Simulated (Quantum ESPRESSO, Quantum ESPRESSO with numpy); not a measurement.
# Band extrema and thermoelectric coefficients of CaO, part 5 of 5

Wanted: the gap, valleys, effective masses and constant-relaxation-time transport of CaO.

Quantum ESPRESSO 7.5; DFT PBEsol, scalar-relativistic, plane waves, GBRV ultrasoft pseudopotentials.

So far, gap on the ground-state mesh (eV): step 2 (a first look on a coarse mesh) 3.56; step 3 (relaxation) 3.55. The relaxed cell has a = 4.767 Å (conventional setting).

## 7. Effective masses

The curvature is taken from levels at small steps around each extremum, in 13 directions and at two step lengths.

bands.in reads:

```
&CONTROL
  verbosity = 'high'
  calculation = 'bands'
  prefix      = 'x'
  outdir      = './tmp'
  pseudo_dir  = './pseudo'
/
&SYSTEM
  nbnd = 16
  ibrav       = 0
  nat         = 2
  ntyp        = 2
  ecutwfc     = 45.0
  ecutrho     = 270.0
  occupations = 'fixed'
/
&ELECTRONS
  diago_full_acc = .true.
  diago_thr_init = 1.0d-9
  conv_thr         = 1.0d-12
  mixing_beta      = 0.7
  electron_maxstep = 100
/
ATOMIC_SPECIES
 Ca     40.0780  Ca.upf
 O      15.9990  O.upf
CELL_PARAMETERS angstrom
     0.000000000    2.383642277    2.383642277
     2.383642277    0.000000000    2.383642277
     2.383642277    2.383642277    0.000000000
ATOMIC_POSITIONS crystal
 Ca     0.000000000   0.000000000   0.000000000
 O      0.500000000   0.500000000   0.500000000
K_POINTS crystal
 159
   0.000000000 -0.500000000 -0.500000000 1
   0.000000000 -0.484825262 -0.484825262 1
   0.015174738 -0.500000000 -0.484825262 1
   0.015174738 -0.484825262 -0.500000000 1
   0.010730160 -0.489269840 -0.478539680 1
  -0.010730160 -0.489269840 -0.500000000 1
   0.010730160 -0.478539680 -0.489269840 1
  -0.010730160 -0.500000000 -0.489269840 1
      [... 151 more points cut here ...]
```

Run with:

```bash
> OMP_NUM_THREADS=1 mpirun -n 4 pw.x -nk 4 -in bands.in > bands.out
```

What it wrote:

```text
[banner, memory and clock lines left out]
Program PWSCF v.7.5

     Atomic positions and unit cell read from directory:
     ./tmp/x.save/

     Message from routine setup:
     using ibrav=0 with symmetry is DISCOURAGED, use correct ibrav instead

     G-vector sticks info

     bravais-lattice index     =            0
     lattice parameter (alat)  =       6.3702  a.u.
     unit-cell volume          =     182.7889 (a.u.)^3
     number of atoms/cell      =            2
     number of atomic types    =            2
     number of electrons       =        16.00
     number of Kohn-Sham states=           16
     kinetic-energy cutoff     =      45.0000  Ry
     charge density cutoff     =     270.0000  Ry
     Exchange-correlation= SLA  PW   PSX  PSC
                           (   1   4  10   8   0   0   0)

     celldm(1)=   6.370228  celldm(2)=   0.000000  celldm(3)=   0.000000
     celldm(4)=   0.000000  celldm(5)=   0.000000  celldm(6)=   0.000000

     crystal axes: (cart. coord. in units of alat)
               a(1) = (   0.000000   0.707107   0.707107 )
               a(2) = (   0.707107   0.000000   0.707107 )
               a(3) = (   0.707107   0.707107   0.000000 )

     reciprocal axes: (cart. coord. in units 2 pi/alat)
               b(1) = ( -0.707107  0.707107  0.707107 )
               b(2) = (  0.707107 -0.707107  0.707107 )
               b(3) = (  0.707107  0.707107 -0.707107 )

     PseudoPot. # 1 for Ca read from file:
     ./pseudo/Ca.upf
     Pseudo is Ultrasoft + core correction, Zval = 10.0
     Using radial grid of  845 points,  6 beta functions with:
                l(1) =   0
                l(2) =   0
                l(3) =   1
                l(4) =   1
                l(5) =   2
                l(6) =   2
     Q(r) pseudized with  8 coefficients,  rinner =    1.500   1.500   1.500
                                                       1.500   1.500

     PseudoPot. # 2 for O  read from file:
     ./pseudo/O.upf
     Pseudo is Ultrasoft + core correction, Zval =  6.0
     Using radial grid of  737 points,  5 beta functions with:
                l(1) =   0
                l(2) =   0
                l(3) =   1
                l(4) =   1
                l(5) =   2
     Q(r) pseudized with  8 coefficients,  rinner =    0.900   0.900   0.900
                                                       0.900   0.900

     atomic species   valence    mass     pseudopotential
     Ca               10.00    40.07800     Ca( 1.00)
     O                 6.00    15.99900     O ( 1.00)

     48 Sym. Ops., with inversion, found

   Cartesian axes

     site n.     atom                  positions (alat units)
         1        Ca     tau(   1) = (   0.0000000   0.0000000   0.0000000  )
         2        O      tau(   2) = (   0.7071068   0.7071068   0.7071068  )

   Crystallographic axes

     site n.     atom                  positions (cryst. coord.)
         1        Ca     tau(   1) = (  0.0000000  0.0000000  0.0000000  )
         2        O      tau(   2) = (  0.5000000  0.5000000  0.5000000  )

     number of k points=   159
                       cart. coord. in units 2pi/alat
        k(    1) = (  -0.7071068   0.0000000   0.0000000), wk =   0.0125786
        k(    2) = (  -0.6856465   0.0000000  -0.0000000), wk =   0.0125786
        k(    3) = (  -0.7071068   0.0214603  -0.0000000), wk =   0.0125786
        k(    4) = (  -0.7071068   0.0000000   0.0214603), wk =   0.0125786
        k(    5) = (  -0.6919320   0.0151747  -0.0000000), wk =   0.0125786
        k(    6) = (  -0.6919320  -0.0151747   0.0000000), wk =   0.0125786
        [...]

                       cryst. coord.
        k(    1) = (   0.0000000  -0.5000000  -0.5000000), wk =   0.0125786
        k(    2) = (   0.0000000  -0.4848253  -0.4848253), wk =   0.0125786
        k(    3) = (   0.0151747  -0.5000000  -0.4848253), wk =   0.0125786
        k(    4) = (   0.0151747  -0.4848253  -0.5000000), wk =   0.0125786
        k(    5) = (   0.0107302  -0.4892698  -0.4785397), wk =   0.0125786
        k(    6) = (  -0.0107302  -0.4892698  -0.5000000), wk =   0.0125786
        [...]

     Dense  grid:    13731 G-vectors     FFT dimensions: (  36,  36,  36)

     Smooth grid:     7391 G-vectors     FFT dimensions: (  27,  27,  27)

     Dynamical RAM for                 wfc:       0.23 MB

     Dynamical RAM for     wfc (w. buffer):       0.23 MB

     Dynamical RAM for           str. fact:       0.42 MB

     Dynamical RAM for           local pot:       0.00 MB

     Dynamical RAM for          nlocal pot:       0.44 MB

     Dynamical RAM for                qrad:       2.64 MB

     Dynamical RAM for          rho,v,vnew:       1.70 MB

     Dynamical RAM for           G-vectors:       0.84 MB

     Dynamical RAM for          h,s,v(r/c):       0.05 MB

     Dynamical RAM for          <psi|beta>:       0.01 MB

     Dynamical RAM for                 psi:       0.46 MB

     Dynamical RAM for                hpsi:       0.46 MB

     Dynamical RAM for                spsi:       0.46 MB

     Dynamical RAM for      wfcinit/wfcrot:       0.46 MB

     Dynamical RAM for           addusdens:       9.95 MB

     Check: negative core charge=   -0.000003

     The potential is recalculated from file :
     ./tmp/x.save/charge-density

     Starting wfcs are   14 randomized atomic wfcs +    2 random wfcs

     Band Structure Calculation
     Davidson diagonalization with overlap

     Computing kpt #:     1  of    40 on this pool

     Computing kpt #:     2  of    40 on this pool

     Computing kpt #:     3  of    40 on this pool

     Computing kpt #:     4  of    40 on this pool

     Computing kpt #:     5  of    40 on this pool

     Computing kpt #:     6  of    40 on this pool

     Computing kpt #:     7  of    40 on this pool

     Computing kpt #:     8  of    40 on this pool

     Computing kpt #:     9  of    40 on this pool

     Computing kpt #:    10  of    40 on this pool

     Computing kpt #:    11  of    40 on this pool

     Computing kpt #:    12  of    40 on this pool

     Computing kpt #:    13  of    40 on this pool

     Computing kpt #:    14  of    40 on this pool

     Computing kpt #:    15  of    40 on this pool

     Computing kpt #:    16  of    40 on this pool

[...]
Computing kpt #:    33  of    40 on this pool

     Computing kpt #:    34  of    40 on this pool

     Computing kpt #:    35  of    40 on this pool

     Computing kpt #:    36  of    40 on this pool

     Computing kpt #:    37  of    40 on this pool

     Computing kpt #:    38  of    40 on this pool

     Computing kpt #:    39  of    40 on this pool

     Computing kpt #:    40  of    40 on this pool

     ethr =  1.00E-09,  avg # of iterations = 25.4

     End of band structure calculation

          k =-0.7071 0.0000 0.0000 (   934 PWs)   bands (ev):

   -29.2357 -10.8881 -10.4674 -10.4674  -7.2974   6.5927   7.5292   7.5292
    11.4514  16.1542  16.9850  17.6754  17.6754  19.2311  21.5999  26.0516

          k =-0.6856 0.0000-0.0000 (   934 PWs)   bands (ev):

   -29.2360 -10.8887 -10.4668 -10.4668  -7.2939   6.5867   7.5291   7.5291
    11.4558  16.1488  16.9818  17.6697  17.6697  19.2173  21.6353  26.0532

          k =-0.7071 0.0215-0.0000 (   934 PWs)   bands (ev):

   -29.2357 -10.8871 -10.4698 -10.4683  -7.2931   6.5932   7.5195   7.5234
    11.4659  16.1606  16.9934  17.6427  17.6754  19.2614  21.6007  25.9802

          k =-0.7071 0.0000 0.0215 (   934 PWs)   bands (ev):

   -29.2357 -10.8871 -10.4698 -10.4683  -7.2931   6.5932   7.5195   7.5234
    11.4659  16.1606  16.9934  17.6427  17.6754  19.2614  21.6007  25.9802

     [... levels at further points cut ...]
          k =-0.6823-0.0248-0.0248 (   938 PWs)   bands (ev):

   -29.2361 -10.8866 -10.4770 -10.4651  -7.2814   6.5861   7.4995   7.5177
    11.4957  16.1643  17.0027  17.5947  17.6574  19.2900  21.6491  25.8699

     XML data file, pseudopotentials, collected wavefunctions
```

The job ended after 4.8 s (4 MPI ranks of Arm Neoverse V2, shared host; peak memory 0.09 GiB).

This step gave:

| Item | Value |
| --- | --- |
| gap | 3.55 eV |
| least direct gap at the extrema | 3.922 eV |

Principal masses from central differences at 0.008 and 0.03 1/Å; none where several bands meet, where no mass tensor could be fitted or where the gap at the point is too small for a parabola; 0.04 and 0.08 1/Å away from Γ, extrapolated to zero step, since the plane-wave count jumps with k. Band extrema:

```csv
band,point,k1,k2,k3,valleys in the zone,degeneracy,E - E_VBM (eV),direct gap there (eV),m1 (m_e),m2 (m_e),m3 (m_e),DOS mass of one valley (m_e),conductivity mass (m_e),non-parabolicity (1/eV)
conduction,X,0,-0.5,-0.5,3,1,3.55,3.922,0.42,0.42,1.39,0.625,0.547,-
valence,Γ,0,0,0,1,3,0,4.797,-,-,-,-,-,-
valence,X,0,-0.5,-0.5,3,2,-0.3722,3.922,-,-,-,-,-,-
```

Cartesian directions of the cell. Directional masses, by row:

```csv
band,point,branch from the edge,offset from the edge (eV),m along 100 (m_e),m along 010 (m_e),m along 001 (m_e),m along 110 (m_e),m along 101 (m_e),m along 011 (m_e),m along 111 (m_e)
conduction,X,1,0,1.39,0.42,0.42,0.645,0.645,0.42,0.547
valence,Γ,1,0,2.78,2.78,2.78,2.78,2.78,2.78,1.28
valence,Γ,2,0,2.78,2.78,2.78,1.01,1.01,1.01,1.28
valence,Γ,3,0,0.339,0.339,0.339,0.432,0.432,0.432,0.475
valence,X,1,0,-,1.05,1.05,2.08,2.08,1.43,2.12
valence,X,2,0,-,0.628,0.628,1.24,1.24,0.544,0.811
```

Band alignment, in eV, zero at the valence-band maximum:

```csv
,energy (eV)
conduction X,3.55
valence Γ,0.00
valence Γ,0.00
valence Γ,0.00
valence X,-0.37
valence X,-0.37
```

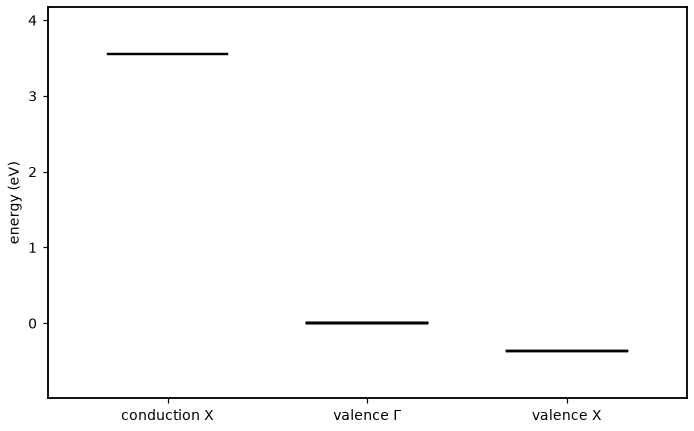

Band alignment.

The refined gap is 3.550 eV, within a few meV of the value on the ground-state mesh. The valence top is threefold here, which spin–orbit coupling would split.

## 8. Transport from the interpolated bands

Boltzmann transport with one relaxation time: doping only moves the chemical potential, and τ drops out of the Seebeck and Hall coefficients.

This step: DFT PBEsol, scalar-relativistic, plane waves, GBRV ultrasoft pseudopotentials (Quantum ESPRESSO with numpy post-processing).

Numbers from this step:

| Property | Result |
| --- | --- |
| hole density-of-states mass at 300 K | 3.11 m_e, all valleys |
| electron density-of-states mass at 300 K | 1.33 m_e, all valleys; rough where light |
| gap used | 3.55 eV |

Rigid bands, constant relaxation time; rows that the mesh does not resolve are left out; x, y and z agree. Transport, by row, the first 40 of 48 rows:

```csv
T (K),"doping (cm^-3, + holes)",mu - E_VBM (eV),S x (uV/K),sigma/tau x (1/(Ω m s)),kappa_e/tau x (W/(m K s)),S² sigma/tau x (W/(m K² s)),"R_H, B along z (cm³/C)",Lorenz number (1e-8 V²/K²),conductivity mass (m_e),minority/majority carriers,mean S with tau ~ 1/DOS (uV/K)
300,-1.00e21,3.819,-39.7,4.75e19,3.39e14,7.49e10,-0.0057,2.38,0.593,9.50e-66,-25
300,-3.00e20,3.669,-82.7,1.50e19,9.90e13,1.02e11,-0.019,2.21,0.565,1.10e-62,-55.7
300,-1.00e20,3.598,-148,5.08e18,3.07e13,1.11e11,-0.0567,2.01,0.555,4.90e-61,-112.4
300,-3.00e19,3.551,-239.5,1.53e18,8.69e12,8.78e10,-0.189,1.89,0.552,1.00e-59,-198.4
300,-1.00e19,3.518,-330.5,5.10e17,2.83e12,5.57e10,-0.568,1.85,0.552,1.10e-58,-287.4
300,-3.00e18,3.485,-433,1.53e17,8.43e11,2.87e10,-1.89,1.84,0.552,1.30e-57,-389
300,-1.00e18,3.456,-527.3,5.10e16,2.80e11,1.42e10,-5.68,1.83,0.552,1.20e-56,-483.1
300,-1.00e17,3.396,-725.5,5.10e15,2.80e10,2.69e9,-56.8,1.83,0.552,1.20e-54,-681.2
300,1.00e17,0.1868,851.4,2.06e15,1.18e10,1.49e9,65.2,1.91,1.37,1.20e-54,791.6
300,1.00e18,0.1273,653,2.06e16,1.18e11,8.77e9,6.52,1.91,1.37,1.20e-56,593.3
300,3.00e18,0.0987,558.5,6.17e16,3.53e11,1.92e10,2.17,1.91,1.37,1.30e-57,498.9
300,1.00e19,0.0672,455.2,2.06e17,1.18e12,4.26e10,0.65,1.91,1.37,1.20e-58,396.2
300,3.00e19,0.0377,361.8,6.16e17,3.53e12,8.07e10,0.216,1.91,1.37,1.30e-59,304.4
300,1.00e20,0.0026,262.2,2.05e18,1.18e13,1.41e11,0.0638,1.93,1.38,9.80e-61,209.5
300,3.00e20,-0.0364,177.2,6.12e18,3.63e13,1.92e11,0.0206,1.98,1.38,7.20e-62,133.1
300,1.00e21,-0.1011,98.5,2.00e19,1.29e14,1.94e11,0.00587,2.15,1.41,1.80e-63,63.4
600,-1.00e21,3.812,-77.2,4.73e19,6.36e14,2.82e11,-0.0057,2.24,0.595,4.30e-33,-50.6
600,-3.00e20,3.651,-145.2,1.47e19,1.80e14,3.10e11,-0.019,2.03,0.574,3.20e-31,-107.4
600,-1.00e20,3.563,-226.7,4.98e18,5.72e13,2.56e11,-0.0569,1.92,0.566,5.30e-30,-183.7
600,-3.00e19,3.489,-325.4,1.50e18,1.68e13,1.59e11,-0.189,1.86,0.564,7.30e-29,-280.1
600,-1.00e19,3.429,-418.7,5.01e17,5.55e12,8.78e10,-0.568,1.85,0.563,7.10e-28,-372.6
600,-3.00e18,3.365,-521.9,1.50e17,1.66e12,4.09e10,-1.89,1.84,0.563,8.00e-27,-475.6
600,-1.00e18,3.308,-616.4,5.01e16,5.53e11,1.90e10,-5.68,1.84,0.563,7.30e-26,-570
600,-1.00e17,3.189,-814.8,5.01e15,5.53e10,3.33e9,-56.8,1.84,0.563,7.30e-24,-768.4
600,1.00e17,0.4342,948.5,1.96e15,2.31e10,1.77e9,60.9,1.96,1.43,7.30e-24,887
600,1.00e18,0.3151,750.1,1.96e16,2.31e11,1.10e10,6.09,1.96,1.43,7.30e-26,688.6
600,3.00e18,0.2583,655.4,5.89e16,6.94e11,2.53e10,2.03,1.96,1.43,8.10e-27,594
600,1.00e19,0.1958,551.8,1.96e17,2.31e12,5.98e10,0.609,1.96,1.44,7.20e-28,490.5
600,3.00e19,0.1383,457.6,5.89e17,6.95e12,1.23e11,0.203,1.97,1.44,7.90e-29,396.4
600,1.00e20,0.0735,355.2,1.96e18,2.33e13,2.47e11,0.0606,1.98,1.44,6.80e-30,294.8
600,3.00e20,0.0097,264.5,5.83e18,7.07e13,4.08e11,0.02,2.02,1.45,6.60e-31,205.4
600,1.00e21,-0.0754,173.5,1.90e19,2.44e14,5.71e11,0.00591,2.15,1.49,3.80e-32,115.7
900,-1.00e21,3.798,-109.7,4.70e19,8.96e14,5.65e11,-0.0057,2.12,0.6,5.00e-22,-75.7
900,-3.00e20,3.621,-190.3,1.45e19,2.56e14,5.25e11,-0.019,1.96,0.583,1.60e-20,-147.7
900,-1.00e20,3.51,-277.1,4.88e18,8.30e13,3.75e11,-0.0569,1.89,0.577,2.00e-19,-231.1
900,-3.00e19,3.407,-378,1.47e18,2.46e13,2.10e11,-0.19,1.86,0.575,2.60e-18,-330.6
900,-1.00e19,3.319,-471.9,4.91e17,8.17e12,1.09e11,-0.569,1.85,0.574,2.40e-17,-424.1
900,-3.00e18,3.224,-575.3,1.47e17,2.45e12,4.88e10,-1.9,1.85,0.574,2.70e-16,-527.4
900,-1.00e18,3.139,-669.9,4.91e16,8.16e11,2.20e10,-5.69,1.85,0.574,2.40e-15,-621.9
900,-1.00e17,2.96,-868.3,4.91e15,8.16e10,3.70e9,-56.9,1.85,0.574,2.40e-13,-820.3
```

Mean of the diagonal. Seebeck coefficient against p-type doping:

```csv
p-type doping (cm^-3),300 K (μV/K),600 K (μV/K),900 K (μV/K)
1.0e17,851,948,1016
1.0e18,653,750,817
3.0e18,558,655,722
1.0e19,455,552,619
3.0e19,362,458,524
1.0e20,262,355,422
3.0e20,177,264,330
1.0e21,98.5,174,235
```

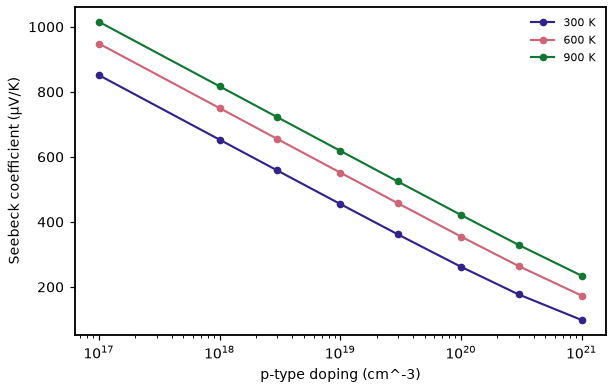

Seebeck coefficient against p-type doping.

The density of states has structure finer than the step of the table below, so its rows give means over 0.25 eV, whole bins alone (the curve runs from -1.5 to 5.02 eV). Peaks (eV: height): -1.140: 9.42.

The density of states by energy, zero at the valence-band maximum; means over each step:

```csv
energy (eV),density of states (states/eV/cell)
-1.25,3.99
-1.00,5.88
-0.75,3.46
-0.50,2.63
-0.25,0.920
0.00,0.141
0.25,0
0.50,0
0.75,0
1.00,0
1.25,0
1.50,0
1.75,0
2.00,0
2.25,0
2.50,0
2.75,0
3.00,0
3.25,0
3.50,0.0157
3.75,0.128
4.00,0.208
4.25,0.278
4.50,0.352
4.75,0.421
```

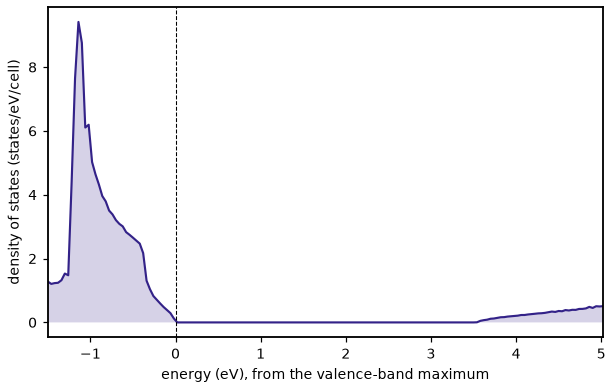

Density of states against energy.

Settings: bands on 18×18×18 points, 1247 star functions (5 a point), sums on 108×108×108; no shift of the gap.

The thermal density-of-states mass of electrons, 1.3 mₑ, agrees with 1.3 mₑ from the curvature and the valley count.

## 9. Results

* gap: 3.550 eV, indirect
* valence-band maximum: Γ
* conduction-band minimum: X
* electron masses (mₑ): 0.42, 0.42, 1.39
* electron valleys: 3
* hole masses along [100], from the top branch down (mₑ): 2.78, 2.78, 0.339
* hole masses along [111], from the top branch down (mₑ): 1.28, 1.28, 0.475
* Seebeck coefficient at 300 K, n-type 1e19 cm⁻³ (x, y, z): -330, -330, -330 µV/K
* Seebeck coefficient at 300 K, p-type 1e19 cm⁻³ (x, y, z): 455, 455, 455 µV/K

In words: CaO has an indirect gap of 3.55 eV at this level, from Γ to X, with conductivity masses of 0.55 mₑ (from the curvature) for electrons and 1.4 mₑ (thermal average) for holes. The conduction valley is strongly anisotropic: its heaviest mass is 3.3 times its lightest. The valence top is 3-fold degenerate, so holes have several branches whose masses depend on direction. At 1e20 cm⁻³ and 300 K the power factor over τ is larger for holes, by a factor of 1.3; equal relaxation times are assumed, which favours heavy bands. Between 1e17 and 1e18 cm⁻³ the Seebeck coefficient of holes falls by 198 µV/K, the (k/e) ln 10 = 198 µV/K a decade of a non-degenerate gas. Semilocal functionals usually give gaps that are too small, and light masses that are too light along with them. Without spin–orbit coupling the valence top is threefold; the coupling would split off one band and change the heavy-hole masses.

[Launcher and loader lines and one remark on files are left out of these logs.]

[Logs are printed without paths, hosts, clocks, repeated set-up lines and the standing remarks that a program may print on its own settings, such as how far it seeks lower states.]

[Hosts, paths, dates, database ids (printed as entryN), source tags and the programs' standing remarks are cut or masked in the printed files.]
